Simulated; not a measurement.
**Run report: PF5, molecular dynamics (part 2 of 2)**

The same run, continued: PF5, SMILES FP(F)(F)(F)F; RKS PBE/def2-SVP. The geometry comes from this level: PBE0-D4/def2-TZVP.

Geometry of the input (Å):
```
F  -0.0297  -1.1886  0.9818
P  0.0000  0.0000  -0.0000
F  -1.3139  0.5313  -0.6074
F  0.1537  -1.0031  -1.2097
F  1.3436  0.6574  -0.3743
F  -0.1537  1.0031  1.2097
```

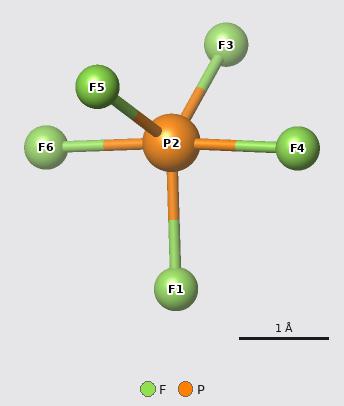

Fig. 1: The geometry at step 19 of the log (ball-and-stick view, seen at a tilt; atoms are numbered from 1 in the order of the input).

**Trajectory as extended XYZ, continued**
```
6
Properties=species:S:1:pos:R:3:forces:R:3 step=7 time_fs=7.0 energy=-22845.40566 temperature=584.6
F    -0.0127   -1.1988    1.0131   -0.0407  -1.4015   0.6805
P    -0.0019   -0.0114   -0.0111   -0.4036   0.6179   0.3105
F    -1.3327    0.5629   -0.6525   -0.5423   0.2789  -0.1234
F     0.1220   -0.9965   -1.1644    0.6398  -2.3376  -2.9821
F     1.3478    0.7079   -0.3499    1.3659   0.0690  -1.1128
F    -0.1213    0.9430    1.1717   -1.0192   2.7733   3.2274
6
Properties=species:S:1:pos:R:3:forces:R:3 step=8 time_fs=8.0 energy=-22845.41227 temperature=597.5
F    -0.0104   -1.2036    1.0196   -0.0412  -1.1983   0.4587
P    -0.0026   -0.0124   -0.0124   -0.3638   0.6575   0.3688
F    -1.3375    0.5684   -0.6597   -0.2837   0.1736   0.0150
F     0.1186   -0.9998   -1.1634    0.6558  -2.2912  -2.9421
F     1.3519    0.7159   -0.3485    1.1145  -0.1177  -1.1195
F    -0.1184    0.9394    1.1721   -1.0815   2.7762   3.2191
6
Properties=species:S:1:pos:R:3:forces:R:3 step=9 time_fs=9.0 energy=-22845.42954 temperature=630.8
F    -0.0081   -1.2090    1.0264   -0.0429  -0.9712   0.2247
P    -0.0035   -0.0132   -0.0136   -0.3054   0.6785   0.4244
F    -1.3424    0.5739   -0.6669   -0.0269   0.0662   0.1522
F     0.1155   -1.0044   -1.1639    0.6572  -2.1736  -2.8160
F     1.3565    0.7239   -0.3476    0.8405  -0.3059  -1.1073
F    -0.1159    0.9372    1.1741   -1.1224   2.7059   3.1220
6
Properties=species:S:1:pos:R:3:forces:R:3 step=10 time_fs=10.0 energy=-22845.45447 temperature=678.9
F    -0.0058   -1.2149    1.0333   -0.0459  -0.7275  -0.0145
P    -0.0044   -0.0139   -0.0147   -0.2327   0.6813   0.4752
F    -1.3473    0.5795   -0.6740    0.2229  -0.0408   0.2858
F     0.1128   -1.0100   -1.1658    0.6456  -1.9903  -2.6113
F     1.3616    0.7317   -0.3473    0.5527  -0.4908  -1.0776
F    -0.1141    0.9364    1.1777   -1.1426   2.5681   2.9424
6
Properties=species:S:1:pos:R:3:forces:R:3 step=11 time_fs=11.0 energy=-22845.48316 temperature=734.4
F    -0.0035   -1.2212    1.0402   -0.0501  -0.4748  -0.2523
P    -0.0054   -0.0143   -0.0156   -0.1503   0.6668   0.5200
F    -1.3521    0.5851   -0.6810    0.4616  -0.1456   0.4138
F     0.1103   -1.0167   -1.1690    0.6227  -1.7504  -2.3395
F     1.3669    0.7392   -0.3475    0.2594  -0.6681  -1.0326
F    -0.1128    0.9369    1.1828   -1.1433   2.3721   2.6907
6
Properties=species:S:1:pos:R:3:forces:R:3 step=12 time_fs=12.0 energy=-22845.51136 temperature=789.0
F    -0.0012   -1.2277    1.0469   -0.0555  -0.2200  -0.4829
P    -0.0065   -0.0145   -0.0164   -0.0624   0.6373   0.5577
F    -1.3566    0.5906   -0.6877    0.6856  -0.2462   0.5347
F     0.1082   -1.0243   -1.1735    0.5907  -1.4660  -2.0154
F     1.3724    0.7464   -0.3483   -0.0315  -0.8344  -0.9747
F    -0.1121    0.9386    1.1893   -1.1269   2.1293   2.3807
6
Properties=species:S:1:pos:R:3:forces:R:3 step=13 time_fs=13.0 energy=-22845.53510 temperature=835.1
F     0.0010   -1.2344    1.0534   -0.0618   0.0308  -0.7013
P    -0.0076   -0.0145   -0.0170    0.0270   0.5951   0.5883
F    -1.3609    0.5960   -0.6943    0.8921  -0.3410   0.6471
F     0.1064   -1.0326   -1.1789    0.5520  -1.1502  -1.6550
F     1.3778    0.7532   -0.3496   -0.3134  -0.9871  -0.9066
F    -0.1120    0.9414    1.1970   -1.0960   1.8524   2.0276
6
Properties=species:S:1:pos:R:3:forces:R:3 step=14 time_fs=14.0 energy=-22845.55114 temperature=866.5
F     0.0032   -1.2410    1.0596   -0.0688   0.2723  -0.9035
P    -0.0087   -0.0143   -0.0174    0.1147   0.5433   0.6117
F    -1.3646    0.6012   -0.7004    1.0791  -0.4288   0.7501
F     0.1049   -1.0415   -1.1852    0.5088  -0.8167  -1.2744
F     1.3831    0.7595   -0.3513   -0.5807  -1.1242  -0.8308
F    -0.1124    0.9451    1.2057   -1.0531   1.5541   1.6469
6
Properties=species:S:1:pos:R:3:forces:R:3 step=15 time_fs=15.0 energy=-22845.55738 temperature=879.2
F     0.0054   -1.2475    1.0653   -0.0762   0.5003  -1.0866
P    -0.0097   -0.0140   -0.0176    0.1980   0.4845   0.6280
F    -1.3679    0.6061   -0.7062    1.2451  -0.5085   0.8431
F     0.1036   -1.0508   -1.1922    0.4632  -0.4778  -0.8881
F     1.3881    0.7653   -0.3534   -0.8290  -1.2445  -0.7497
F    -0.1134    0.9496    1.2153   -1.0011   1.2461   1.2533
6
Properties=species:S:1:pos:R:3:forces:R:3 step=16 time_fs=16.0 energy=-22845.55295 temperature=871.4
F     0.0075   -1.2537    1.0705   -0.0837   0.7118  -1.2488
P    -0.0107   -0.0135   -0.0177    0.2747   0.4212   0.6376
F    -1.3704    0.6109   -0.7116    1.3894  -0.5794   0.9257
F     0.1025   -1.0603   -1.1996    0.4169  -0.1445  -0.5086
F     1.3927    0.7704   -0.3560   -1.0550  -1.3476  -0.6655
F    -0.1149    0.9547    1.2255   -0.9423   0.9384   0.8595
6
Properties=species:S:1:pos:R:3:forces:R:3 step=17 time_fs=17.0 energy=-22845.53822 temperature=843.9
F     0.0096   -1.2596    1.0750   -0.0910   0.9044  -1.3889
P    -0.0116   -0.0128   -0.0175    0.3434   0.3555   0.6407
F    -1.3723    0.6153   -0.7165    1.5116  -0.6409   0.9977
F     0.1017   -1.0700   -1.2073    0.3713   0.1748  -0.1457
F     1.3967    0.7748   -0.3588   -1.2565  -1.4331  -0.5801
F    -0.1168    0.9604    1.2361   -0.8788   0.6394   0.4762
6
Properties=species:S:1:pos:R:3:forces:R:3 step=18 time_fs=18.0 energy=-22845.51461 temperature=799.2
F     0.0116   -1.2650    1.0788   -0.0979   1.0767  -1.5063
P    -0.0124   -0.0121   -0.0171    0.4031   0.2889   0.6376
F    -1.3734    0.6194   -0.7209    1.6115  -0.6928   1.0592
F     0.1011   -1.0795   -1.2150    0.3276   0.4734   0.1933
F     1.4002    0.7785   -0.3620   -1.4320  -1.5015  -0.4951
F    -0.1192    0.9663    1.2470   -0.8124   0.3553   0.1115
6
Properties=species:S:1:pos:R:3:forces:R:3 step=19 time_fs=19.0 energy=-22845.48435 temperature=741.8
F     0.0136   -1.2699    1.0818   -0.1040   1.2280  -1.6012
P    -0.0130   -0.0113   -0.0165    0.4529   0.2226   0.6284
F    -1.3737    0.6232   -0.7248    1.6894  -0.7348   1.1099
F     0.1006   -1.0888   -1.2226    0.2867   0.7469   0.5035
F     1.4028    0.7814   -0.3654   -1.5805  -1.5531  -0.4119
F    -0.1220    0.9725    1.2580   -0.7445   0.0905  -0.2287
6
Properties=species:S:1:pos:R:3:forces:R:3 step=20 time_fs=20.0 energy=-22845.45019 temperature=676.8
F     0.0155   -1.2741    1.0841   -0.1093   1.3577  -1.6739
P    -0.0136   -0.0104   -0.0158    0.4927   0.1571   0.6135
F    -1.3732    0.6266   -0.7281    1.7455  -0.7668   1.1502
F     0.1003   -1.0978   -1.2300    0.2491   0.9926   0.7821
F     1.4047    0.7836   -0.3690   -1.7019  -1.5884  -0.3315
F    -0.1252    0.9786    1.2688   -0.6761  -0.1522  -0.5404
6
Properties=species:S:1:pos:R:3:forces:R:3 step=21 time_fs=21.0 energy=-22845.41508 temperature=609.9
F     0.0174   -1.2777    1.0855   -0.1135   1.4657  -1.7246
P    -0.0139   -0.0094   -0.0148    0.5221   0.0929   0.5931
F    -1.3717    0.6296   -0.7308    1.7802  -0.7888   1.1800
F     0.1001   -1.1062   -1.2370    0.2150   1.2093   1.0279
F     1.4057    0.7849   -0.3728   -1.7957  -1.6079  -0.2548
F    -0.1288    0.9847    1.2794   -0.6081  -0.3711  -0.8215
6
Properties=species:S:1:pos:R:3:forces:R:3 step=22 time_fs=22.0 energy=-22845.38197 temperature=546.9
F     0.0192   -1.2805    1.0860   -0.1166   1.5520  -1.7541
P    -0.0141   -0.0084   -0.0137    0.5412   0.0301   0.5673
F    -1.3694    0.6322   -0.7329    1.7937  -0.8008   1.1993
F     0.1000   -1.1141   -1.2435    0.1847   1.3968   1.2409
F     1.4059    0.7854   -0.3767   -1.8620  -1.6121  -0.1825
F    -0.1326    0.9907    1.2895   -0.5410  -0.5658  -1.0709
6
Properties=species:S:1:pos:R:3:forces:R:3 step=23 time_fs=23.0 energy=-22845.35354 temperature=492.8
F     0.0210   -1.2825    1.0856   -0.1183   1.6166  -1.7625
P    -0.0142   -0.0074   -0.0124    0.5498  -0.0316   0.5366
F    -1.3661    0.6344   -0.7344    1.7861  -0.8028   1.2081
F     0.1000   -1.1212   -1.2494    0.1582   1.5557   1.4219
F     1.4050    0.7851   -0.3807   -1.9007  -1.6013  -0.1151
F    -0.1367    0.9963    1.2991   -0.4752  -0.7366  -1.2889
6
Properties=species:S:1:pos:R:3:forces:R:3 step=24 time_fs=24.0 energy=-22845.33207 temperature=452.1
F     0.0227   -1.2837    1.0843   -0.1186   1.6594  -1.7503
P    -0.0140   -0.0064   -0.0109    0.5480  -0.0921   0.5011
F    -1.3620    0.6361   -0.7353    1.7575  -0.7947   1.2063
F     0.1000   -1.1275   -1.2545    0.1353   1.6872   1.5724
F     1.4032    0.7840   -0.3848   -1.9114  -1.5755  -0.0532
F    -0.1411    1.0016    1.3081   -0.4109  -0.8843  -1.4763
6
Properties=species:S:1:pos:R:3:forces:R:3 step=25 time_fs=25.0 energy=-22845.31928 temperature=428.1
F     0.0244   -1.2841    1.0822   -0.1175   1.6800  -1.7172
P    -0.0137   -0.0055   -0.0092    0.5357  -0.1516   0.4611
F    -1.3569    0.6375   -0.7356    1.7078  -0.7763   1.1936
F     0.1002   -1.1330   -1.2589    0.1159   1.7925   1.6940
F     1.4004    0.7821   -0.3889   -1.8937  -1.5347   0.0027
F    -0.1457    1.0064    1.3163   -0.3482  -1.0098  -1.6342
6
Properties=species:S:1:pos:R:3:forces:R:3 step=26 time_fs=26.0 energy=-22845.31630 temperature=423.1
F     0.0260   -1.2836    1.0791   -0.1148   1.6778  -1.6633
P    -0.0133   -0.0046   -0.0074    0.5126  -0.2101   0.4171
F    -1.3510    0.6385   -0.7353    1.6366  -0.7477   1.1697
F     0.1004   -1.1376   -1.2624    0.0997   1.8730   1.7882
F     1.3967    0.7794   -0.3931   -1.8469  -1.4786   0.0522
F    -0.1505    1.0107    1.3237   -0.2871  -1.1144  -1.7639
6
Properties=species:S:1:pos:R:3:forces:R:3 step=27 time_fs=27.0 energy=-22845.32356 temperature=437.8
F     0.0275   -1.2823    1.0753   -0.1106   1.6521  -1.5878
P    -0.0126   -0.0037   -0.0055    0.4786  -0.2673   0.3693
F    -1.3442    0.6391   -0.7344    1.5435  -0.7085   1.1343
F     0.1006   -1.1412   -1.2649    0.0864   1.9298   1.8565
F     1.3920    0.7760   -0.3971   -1.7702  -1.4068   0.0947
F    -0.1554    1.0145    1.3302   -0.2276  -1.1993  -1.8670
6
Properties=species:S:1:pos:R:3:forces:R:3 step=28 time_fs=28.0 energy=-22845.34080 temperature=471.8
F     0.0290   -1.2801    1.0706   -0.1049   1.6016  -1.4900
P    -0.0118   -0.0030   -0.0035    0.4333  -0.3228   0.3181
F    -1.3366    0.6394   -0.7329    1.4280  -0.6586   1.0867
F     0.1009   -1.1439   -1.2666    0.0757   1.9640   1.8999
F     1.3864    0.7718   -0.4012   -1.6625  -1.3187   0.1298
F    -0.1604    1.0176    1.3358   -0.1696  -1.2655  -1.9445
6
Properties=species:S:1:pos:R:3:forces:R:3 step=29 time_fs=29.0 energy=-22845.36711 temperature=523.4
F     0.0304   -1.2771    1.0651   -0.0975   1.5250  -1.3689
P    -0.0109   -0.0023   -0.0014    0.3765  -0.3759   0.2637
F    -1.3283    0.6393   -0.7309    1.2894  -0.5978   1.0266
F     0.1013   -1.1455   -1.2673    0.0674   1.9762   1.9194
F     1.3800    0.7670   -0.4052   -1.5228  -1.2135   0.1569
F    -0.1655    1.0201    1.3404   -0.1130  -1.3140  -1.9976
6
Properties=species:S:1:pos:R:3:forces:R:3 step=30 time_fs=30.0 energy=-22845.40087 temperature=589.6
F     0.0318   -1.2733    1.0589   -0.0886   1.4206  -1.2234
P    -0.0099   -0.0018    0.0009    0.3082  -0.4252   0.2066
F    -1.3194    0.6389   -0.7283    1.1271  -0.5258   0.9534
F     0.1016   -1.1462   -1.2670    0.0611   1.9668   1.9153
F     1.3728    0.7615   -0.4091   -1.3500  -1.0908   0.1753
F    -0.1707    1.0220    1.3440   -0.0578  -1.3455  -2.0273
```

Run time: a run of the calculation behind this (6 atoms in its input) took 16 s (wall time) on 4 threads of Arm Neoverse V2. Command: `dft run in.yaml --threads 4 --pin off --events-out ev --progress --plain --max-ram 10444MiB`. The host was shared with other jobs. The program was a development build.
